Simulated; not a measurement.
Molecular dynamics of CH₄FNSSi (part 1 of 3)

- system: CH₄FNSSi
- method: RKS PBE-D4/def2-SVP

It belongs to a series of runs on one base structure; here: dynamics from the highest image of the converged band.

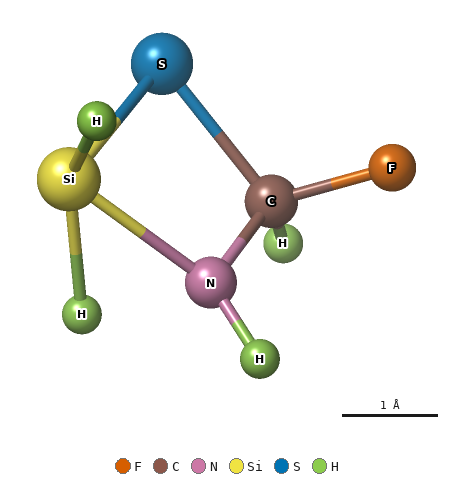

Figure 1. The structure as given in the input (ball-and-stick view, seen at a tilt).

**Input file**
```yaml
crystal:
  periodic: [false, false, false]
  atoms:
    - { symbol: F, position_ang: [0.251794, 1.978192, 0.581224] }
    - { symbol: C, position_ang: [0.210046, 0.971427, -0.372801] }
    - { symbol: "N", position_ang: [0.682473, -0.267809, 0.177451] }
    - { symbol: Si, position_ang: [-0.904686, -1.386043, 0.10152] }
    - { symbol: S, position_ang: [-1.52219, 0.531001, -0.847291] }
    - { symbol: H, position_ang: [0.788778, 1.347394, -1.246447] }
    - { symbol: H, position_ang: [1.55972, -0.280237, 0.712486] }
    - { symbol: H, position_ang: [0.567548, -1.436648, -0.608194] }
    - { symbol: H, position_ang: [-1.544984, -1.503675, 1.484951] }
basis:
  gaussian: { orbitals: def2-SVP }
hamiltonian:
  xc: pbe
  dispersion: d4
md:
  timestep: 0.5
  n_steps: 200
  ensemble: nve
  temperature: 100.0
  initial_velocities: maxwell_boltzmann
  seed: 6416
```

Machine: 2 threads of AMD EPYC (Zen 5), 16 GiB of memory available, shared host.

Launched with:
```bash
dft run input.yaml --threads 2 --pin off --max-ram 3072MiB --backend cpu --events-out ev --progress --plain --runs-dir out
```

**Log**
```
Engine: dft, x86_64-unknown-linux-gnu
Functional definition: PBE
  parameter kappa = 0.804
  parameter beta = 0.06672455060314922
  exchange = pbe_x(kappa = kappa, mu = beta*pi^2/3)
  correlation = pbe_c(beta = beta)
1111 factors; their error is unknown
mean field evaluation 1: about -23988.8672 eV, gradient 5.6e1 eV
mean field evaluation 2: about -23943.7051 eV, gradient 1.3e2 eV
mean field evaluation 4: about -23995.0512 eV, gradient 1.5e1 eV
mean field evaluation 8: about -23995.6801 eV, gradient 1.1e-1 eV
mean field evaluation 16: about -23995.5932 eV, gradient 3.4e-3 eV
mean field -23995.59323532 eV, -881.8217866007 hartree, gradient 3.5e-5 eV, S^2 0.000000; 0 other end points of the search recorded, 0 dependent functions left out
the calculation of the forces begins
reference -23995.59326576 eV, -881.8217877194 hartree; 28, 28 occupied and 70, 70 virtual orbitals, 1111 factors
md step     0: t =     0.00 fs  T =   100.0 K  F+E_penalty+E_count = -23995.82680543 eV  E_kin = 0.090482 eV  conserved = -23995.73632343 eV  (31 SCF iters)
these checks for a lower state are left out or cut short: starts, cluster_reference, orbital_swaps, neighbouring_geometries, increment
1111 factors; their error is unknown
mean field -23995.59256161 eV, -881.8217618423 hartree, gradient 8.0e-6 eV, S^2 0.000000; 0 other end points of the search recorded, 0 dependent functions left out
the calculation of the forces begins
reference -23995.59259209 eV, -881.8217629623 hartree; 28, 28 occupied and 70, 70 virtual orbitals, 1111 factors
md step     1: t =     0.50 fs  T =    99.3 K  F+E_penalty+E_count = -23995.82614574 eV  E_kin = 0.089827 eV  conserved = -23995.73631888 eV  (32 SCF iters)
[... from here on the SCF iterations and repeated set-up lines of each step are left out, up to the last step ...]
md step     2: t =     1.00 fs  T =    97.2 K  F+E_penalty+E_count = -23995.82424441 eV  E_kin = 0.087939 eV  conserved = -23995.73630504 eV  (33 SCF iters)
md step     3: t =     1.50 fs  T =    94.0 K  F+E_penalty+E_count = -23995.82132177 eV  E_kin = 0.085037 eV  conserved = -23995.73628472 eV  (33 SCF iters)
md step     4: t =     2.00 fs  T =    90.0 K  F+E_penalty+E_count = -23995.81769594 eV  E_kin = 0.081433 eV  conserved = -23995.73626283 eV  (33 SCF iters)
md step     5: t =     2.50 fs  T =    85.6 K  F+E_penalty+E_count = -23995.81371451 eV  E_kin = 0.077471 eV  conserved = -23995.73624324 eV  (33 SCF iters)
md step     6: t =     3.00 fs  T =    81.2 K  F+E_penalty+E_count = -23995.80969041 eV  E_kin = 0.073462 eV  conserved = -23995.73622877 eV  (32 SCF iters)
md step     7: t =     3.50 fs  T =    77.0 K  F+E_penalty+E_count = -23995.80585400 eV  E_kin = 0.069633 eV  conserved = -23995.73622084 eV  (32 SCF iters)
md step     8: t =     4.00 fs  T =    73.1 K  F+E_penalty+E_count = -23995.80233142 eV  E_kin = 0.066112 eV  conserved = -23995.73621904 eV  (33 SCF iters)
md step     9: t =     4.50 fs  T =    69.6 K  F+E_penalty+E_count = -23995.79915268 eV  E_kin = 0.062931 eV  conserved = -23995.73622120 eV  (33 SCF iters)
md step    10: t =     5.00 fs  T =    66.4 K  F+E_penalty+E_count = -23995.79628519 eV  E_kin = 0.060061 eV  conserved = -23995.73622436 eV  (33 SCF iters)
md step    11: t =     5.50 fs  T =    63.5 K  F+E_penalty+E_count = -23995.79368097 eV  E_kin = 0.057455 eV  conserved = -23995.73622556 eV  (34 SCF iters)
md step    12: t =     6.00 fs  T =    60.9 K  F+E_penalty+E_count = -23995.79132328 eV  E_kin = 0.055100 eV  conserved = -23995.73622281 eV  (32 SCF iters)
md step    13: t =     6.50 fs  T =    58.6 K  F+E_penalty+E_count = -23995.78925792 eV  E_kin = 0.053042 eV  conserved = -23995.73621571 eV  (34 SCF iters)
md step    14: t =     7.00 fs  T =    56.8 K  F+E_penalty+E_count = -23995.78759893 eV  E_kin = 0.051393 eV  conserved = -23995.73620567 eV  (33 SCF iters)
md step    15: t =     7.50 fs  T =    55.6 K  F+E_penalty+E_count = -23995.78650732 eV  E_kin = 0.050312 eV  conserved = -23995.73619579 eV  (33 SCF iters)
md step    16: t =     8.00 fs  T =    55.2 K  F+E_penalty+E_count = -23995.78614841 eV  E_kin = 0.049961 eV  conserved = -23995.73618770 eV  (34 SCF iters)
md step    17: t =     8.50 fs  T =    55.8 K  F+E_penalty+E_count = -23995.78665263 eV  E_kin = 0.050469 eV  conserved = -23995.73618338 eV  (34 SCF iters)
md step    18: t =     9.00 fs  T =    57.4 K  F+E_penalty+E_count = -23995.78808938 eV  E_kin = 0.051907 eV  conserved = -23995.73618281 eV  (31 SCF iters)
md step    19: t =     9.50 fs  T =    60.0 K  F+E_penalty+E_count = -23995.79047304 eV  E_kin = 0.054290 eV  conserved = -23995.73618324 eV  (32 SCF iters)
md step    20: t =    10.00 fs  T =    63.7 K  F+E_penalty+E_count = -23995.79380348 eV  E_kin = 0.057623 eV  conserved = -23995.73618082 eV  (32 SCF iters)
md step    21: t =    10.50 fs  T =    68.5 K  F+E_penalty+E_count = -23995.79812667 eV  E_kin = 0.061955 eV  conserved = -23995.73617154 eV  (32 SCF iters)
md step    22: t =    11.00 fs  T =    74.5 K  F+E_penalty+E_count = -23995.80359726 eV  E_kin = 0.067445 eV  conserved = -23995.73615258 eV  (33 SCF iters)
md step    23: t =    11.50 fs  T =    82.2 K  F+E_penalty+E_count = -23995.81052272 eV  E_kin = 0.074400 eV  conserved = -23995.73612253 eV  (33 SCF iters)
md step    24: t =    12.00 fs  T =    92.1 K  F+E_penalty+E_count = -23995.81938120 eV  E_kin = 0.083298 eV  conserved = -23995.73608327 eV  (33 SCF iters)
md step    25: t =    12.50 fs  T =   104.7 K  F+E_penalty+E_count = -23995.83080637 eV  E_kin = 0.094770 eV  conserved = -23995.73603638 eV  (33 SCF iters)
md step    26: t =    13.00 fs  T =   121.1 K  F+E_penalty+E_count = -23995.84555865 eV  E_kin = 0.109575 eV  conserved = -23995.73598408 eV  (33 SCF iters)
md step    27: t =    13.50 fs  T =   142.1 K  F+E_penalty+E_count = -23995.86449083 eV  E_kin = 0.128562 eV  conserved = -23995.73592863 eV  (33 SCF iters)
md step    28: t =    14.00 fs  T =   168.7 K  F+E_penalty+E_count = -23995.88852006 eV  E_kin = 0.152649 eV  conserved = -23995.73587095 eV  (32 SCF iters)
md step    29: t =    14.50 fs  T =   202.0 K  F+E_penalty+E_count = -23995.91861557 eV  E_kin = 0.182803 eV  conserved = -23995.73581210 eV  (33 SCF iters)
md step    30: t =    15.00 fs  T =   243.2 K  F+E_penalty+E_count = -23995.95579412 eV  E_kin = 0.220043 eV  conserved = -23995.73575145 eV  (33 SCF iters)
md step    31: t =    15.50 fs  T =   293.4 K  F+E_penalty+E_count = -23996.00112449 eV  E_kin = 0.265434 eV  conserved = -23995.73569032 eV  (32 SCF iters)
md step    32: t =    16.00 fs  T =   353.8 K  F+E_penalty+E_count = -23996.05572019 eV  E_kin = 0.320089 eV  conserved = -23995.73563113 eV  (30 SCF iters)
md step    33: t =    16.50 fs  T =   425.7 K  F+E_penalty+E_count = -23996.12071506 eV  E_kin = 0.385137 eV  conserved = -23995.73557820 eV  (31 SCF iters, 3 dispersion substeps)
md step    34: t =    17.00 fs  T =   510.2 K  F+E_penalty+E_count = -23996.19721013 eV  E_kin = 0.461673 eV  conserved = -23995.73553749 eV  (31 SCF iters, 3 dispersion substeps)
md step    35: t =    17.50 fs  T =   608.6 K  F+E_penalty+E_count = -23996.28618854 eV  E_kin = 0.550671 eV  conserved = -23995.73551774 eV  (30 SCF iters, 3 dispersion substeps)
md step    36: t =    18.00 fs  T =   721.5 K  F+E_penalty+E_count = -23996.38839241 eV  E_kin = 0.652863 eV  conserved = -23995.73552902 eV  (30 SCF iters, 3 dispersion substeps)
md step    37: t =    18.50 fs  T =   849.4 K  F+E_penalty+E_count = -23996.50416725 eV  E_kin = 0.768582 eV  conserved = -23995.73558485 eV  (30 SCF iters, 3 dispersion substeps)
md step    38: t =    19.00 fs  T =   992.0 K  F+E_penalty+E_count = -23996.63326888 eV  E_kin = 0.897569 eV  conserved = -23995.73569968 eV  (31 SCF iters, 3 dispersion substeps)
md step    39: t =    19.50 fs  T =  1148.0 K  F+E_penalty+E_count = -23996.77465212 eV  E_kin = 1.038764 eV  conserved = -23995.73588825 eV  (30 SCF iters, 3 dispersion substeps)
md step    40: t =    20.00 fs  T =  1315.3 K  F+E_penalty+E_count = -23996.92626051 eV  E_kin = 1.190098 eV  conserved = -23995.73616278 eV  (30 SCF iters, 3 dispersion substeps)
md step    41: t =    20.50 fs  T =  1490.2 K  F+E_penalty+E_count = -23997.08485935 eV  E_kin = 1.348331 eV  conserved = -23995.73652813 eV  (30 SCF iters, 3 dispersion substeps)
md step    42: t =    21.00 fs  T =  1667.7 K  F+E_penalty+E_count = -23997.24598257 eV  E_kin = 1.509011 eV  conserved = -23995.73697197 eV  (29 SCF iters, 3 dispersion substeps)
md step    43: t =    21.50 fs  T =  1842.0 K  F+E_penalty+E_count = -23997.40410499 eV  E_kin = 1.666644 eV  conserved = -23995.73746148 eV  (29 SCF iters, 3 dispersion substeps)
md step    44: t =    22.00 fs  T =  2006.1 K  F+E_penalty+E_count = -23997.55308713 eV  E_kin = 1.815139 eV  conserved = -23995.73794857 eV  (29 SCF iters, 3 dispersion substeps)
md step    45: t =    22.50 fs  T =  2153.4 K  F+E_penalty+E_count = -23997.68682613 eV  E_kin = 1.948447 eV  conserved = -23995.73837905 eV  (30 SCF iters, 3 dispersion substeps)
md step    46: t =    23.00 fs  T =  2278.1 K  F+E_penalty+E_count = -23997.79996870 eV  E_kin = 2.061256 eV  conserved = -23995.73871282 eV  (30 SCF iters, 3 dispersion substeps)
md step    47: t =    23.50 fs  T =  2375.7 K  F+E_penalty+E_count = -23997.88846957 eV  E_kin = 2.149541 eV  conserved = -23995.73892809 eV  (30 SCF iters, 3 dispersion substeps)
md step    48: t =    24.00 fs  T =  2443.4 K  F+E_penalty+E_count = -23997.94990050 eV  E_kin = 2.210879 eV  conserved = -23995.73902141 eV  (30 SCF iters, 3 dispersion substeps)
md step    49: t =    24.50 fs  T =  2480.6 K  F+E_penalty+E_count = -23997.98350086 eV  E_kin = 2.244496 eV  conserved = -23995.73900485 eV  (30 SCF iters, 3 dispersion substeps)
md step    50: t =    25.00 fs  T =  2487.9 K  F+E_penalty+E_count = -23997.99001199 eV  E_kin = 2.251112 eV  conserved = -23995.73889957 eV  (30 SCF iters, 3 dispersion substeps)
md step    51: t =    25.50 fs  T =  2467.5 K  F+E_penalty+E_count = -23997.97137725 eV  E_kin = 2.232647 eV  conserved = -23995.73873052 eV  (30 SCF iters, 3 dispersion substeps)
md step    52: t =    26.00 fs  T =  2422.4 K  F+E_penalty+E_count = -23997.93038137 eV  E_kin = 2.191858 eV  conserved = -23995.73852364 eV  (30 SCF iters, 3 dispersion substeps)
md step    53: t =    26.50 fs  T =  2356.2 K  F+E_penalty+E_count = -23997.87026913 eV  E_kin = 2.131969 eV  conserved = -23995.73830030 eV  (30 SCF iters, 3 dispersion substeps)
md step    54: t =    27.00 fs  T =  2272.6 K  F+E_penalty+E_count = -23997.79438283 eV  E_kin = 2.056308 eV  conserved = -23995.73807509 eV  (30 SCF iters, 3 dispersion substeps)
md step    55: t =    27.50 fs  T =  2175.1 K  F+E_penalty+E_count = -23997.70588874 eV  E_kin = 1.968037 eV  conserved = -23995.73785213 eV  (30 SCF iters, 3 dispersion substeps)
md step    56: t =    28.00 fs  T =  2066.8 K  F+E_penalty+E_count = -23997.60772560 eV  E_kin = 1.870098 eV  conserved = -23995.73762801 eV  (30 SCF iters, 3 dispersion substeps)
md step    57: t =    28.50 fs  T =  1951.1 K  F+E_penalty+E_count = -23997.50278541 eV  E_kin = 1.765385 eV  conserved = -23995.73740057 eV  (30 SCF iters, 3 dispersion substeps)
md step    58: t =    29.00 fs  T =  1831.2 K  F+E_penalty+E_count = -23997.39409002 eV  E_kin = 1.656917 eV  conserved = -23995.73717339 eV  (30 SCF iters, 3 dispersion substeps)
md step    59: t =    29.50 fs  T =  1710.6 K  F+E_penalty+E_count = -23997.28477955 eV  E_kin = 1.547826 eV  conserved = -23995.73695384 eV  (29 SCF iters, 3 dispersion substeps)
md step    60: t =    30.00 fs  T =  1592.8 K  F+E_penalty+E_count = -23997.17797129 eV  E_kin = 1.441222 eV  conserved = -23995.73674903 eV  (30 SCF iters, 3 dispersion substeps)
md step    61: t =    30.50 fs  T =  1481.0 K  F+E_penalty+E_count = -23997.07660601 eV  E_kin = 1.340040 eV  conserved = -23995.73656611 eV  (30 SCF iters, 3 dispersion substeps)
md step    62: t =    31.00 fs  T =  1378.1 K  F+E_penalty+E_count = -23996.98331763 eV  E_kin = 1.246908 eV  conserved = -23995.73640920 eV  (30 SCF iters, 3 dispersion substeps)
md step    63: t =    31.50 fs  T =  1286.5 K  F+E_penalty+E_count = -23996.90034675 eV  E_kin = 1.164066 eV  conserved = -23995.73628047 eV  (30 SCF iters, 3 dispersion substeps)
md step    64: t =    32.00 fs  T =  1208.3 K  F+E_penalty+E_count = -23996.82950342 eV  E_kin = 1.093324 eV  conserved = -23995.73617915 eV  (30 SCF iters, 3 dispersion substeps)
md step    65: t =    32.50 fs  T =  1145.1 K  F+E_penalty+E_count = -23996.77218120 eV  E_kin = 1.036081 eV  conserved = -23995.73610023 eV  (30 SCF iters, 3 dispersion substeps)
md step    66: t =    33.00 fs  T =  1097.9 K  F+E_penalty+E_count = -23996.72941351 eV  E_kin = 0.993373 eV  conserved = -23995.73604041 eV  (30 SCF iters, 3 dispersion substeps)
md step    67: t =    33.50 fs  T =  1067.5 K  F+E_penalty+E_count = -23996.70192776 eV  E_kin = 0.965930 eV  conserved = -23995.73599818 eV  (30 SCF iters, 3 dispersion substeps)
md step    68: t =    34.00 fs  T =  1054.6 K  F+E_penalty+E_count = -23996.69017922 eV  E_kin = 0.954203 eV  conserved = -23995.73597574 eV  (30 SCF iters, 3 dispersion substeps)
md step    69: t =    34.50 fs  T =  1059.2 K  F+E_penalty+E_count = -23996.69436039 eV  E_kin = 0.958382 eV  conserved = -23995.73597870 eV  (30 SCF iters, 3 dispersion substeps)
md step    70: t =    35.00 fs  T =  1081.3 K  F+E_penalty+E_count = -23996.71441877 eV  E_kin = 0.978404 eV  conserved = -23995.73601479 eV  (30 SCF iters, 3 dispersion substeps)
md step    71: t =    35.50 fs  T =  1120.7 K  F+E_penalty+E_count = -23996.75008766 eV  E_kin = 1.013990 eV  conserved = -23995.73609741 eV  (30 SCF iters, 3 dispersion substeps)
md step    72: t =    36.00 fs  T =  1176.4 K  F+E_penalty+E_count = -23996.80070248 eV  E_kin = 1.064451 eV  conserved = -23995.73625159 eV  (30 SCF iters, 3 dispersion substeps)
md step    73: t =    36.50 fs  T =  1246.6 K  F+E_penalty+E_count = -23996.86446235 eV  E_kin = 1.127955 eV  conserved = -23995.73650777 eV  (30 SCF iters, 3 dispersion substeps)
md step    74: t =    37.00 fs  T =  1327.0 K  F+E_penalty+E_count = -23996.93761734 eV  E_kin = 1.200733 eV  conserved = -23995.73688461 eV  (30 SCF iters, 3 dispersion substeps)
md step    75: t =    37.50 fs  T =  1411.3 K  F+E_penalty+E_count = -23997.01437522 eV  E_kin = 1.276992 eV  conserved = -23995.73738323 eV  (30 SCF iters, 3 dispersion substeps)
md step    76: t =    38.00 fs  T =  1491.2 K  F+E_penalty+E_count = -23997.08723853 eV  E_kin = 1.349252 eV  conserved = -23995.73798690 eV  (30 SCF iters, 3 dispersion substeps)
md step    77: t =    38.50 fs  T =  1557.0 K  F+E_penalty+E_count = -23997.14742757 eV  E_kin = 1.408780 eV  conserved = -23995.73864757 eV  (30 SCF iters, 3 dispersion substeps)
md step    78: t =    39.00 fs  T =  1598.5 K  F+E_penalty+E_count = -23997.18565129 eV  E_kin = 1.446385 eV  conserved = -23995.73926585 eV  (30 SCF iters, 3 dispersion substeps)
md step    79: t =    39.50 fs  T =  1606.9 K  F+E_penalty+E_count = -23997.19360289 eV  E_kin = 1.453921 eV  conserved = -23995.73968145 eV  (31 SCF iters, 3 dispersion substeps)
md step    80: t =    40.00 fs  T =  1576.7 K  F+E_penalty+E_count = -23997.16631940 eV  E_kin = 1.426625 eV  conserved = -23995.73969419 eV  (30 SCF iters, 3 dispersion substeps)
md step    81: t =    40.50 fs  T =  1509.6 K  F+E_penalty+E_count = -23997.10501794 eV  E_kin = 1.365873 eV  conserved = -23995.73914538 eV  (30 SCF iters, 3 dispersion substeps)
md step    82: t =    41.00 fs  T =  1415.9 K  F+E_penalty+E_count = -23997.01918442 eV  E_kin = 1.281133 eV  conserved = -23995.73805123 eV  (30 SCF iters, 3 dispersion substeps)
md step    83: t =    41.50 fs  T =  1314.4 K  F+E_penalty+E_count = -23996.92602752 eV  E_kin = 1.189319 eV  conserved = -23995.73670872 eV  (30 SCF iters, 3 dispersion substeps)
md step    84: t =    42.00 fs  T =  1227.1 K  F+E_penalty+E_count = -23996.84591084 eV  E_kin = 1.110268 eV  conserved = -23995.73564281 eV  (30 SCF iters, 3 dispersion substeps)
md step    85: t =    42.50 fs  T =  1170.8 K  F+E_penalty+E_count = -23996.79471320 eV  E_kin = 1.059387 eV  conserved = -23995.73532617 eV  (30 SCF iters, 3 dispersion substeps)
md step    86: t =    43.00 fs  T =  1150.8 K  F+E_penalty+E_count = -23996.77708952 eV  E_kin = 1.041230 eV  conserved = -23995.73585935 eV  (30 SCF iters, 3 dispersion substeps)
md step    87: t =    43.50 fs  T =  1158.4 K  F+E_penalty+E_count = -23996.78504693 eV  E_kin = 1.048144 eV  conserved = -23995.73690318 eV  (30 SCF iters, 3 dispersion substeps)
md step    88: t =    44.00 fs  T =  1176.8 K  F+E_penalty+E_count = -23996.80275261 eV  E_kin = 1.064820 eV  conserved = -23995.73793234 eV  (30 SCF iters, 3 dispersion substeps)
md step    89: t =    44.50 fs  T =  1188.7 K  F+E_penalty+E_count = -23996.81410570 eV  E_kin = 1.075545 eV  conserved = -23995.73856059 eV  (30 SCF iters, 3 dispersion substeps)
```

Time and hardware: the PBE-D4/def2-SVP dynamics run behind this (9 atoms in its input) took 1.9 min of wall time on 2 threads of AMD EPYC 9R45 (Zen 5). The machine was shared, and the program was a development build.
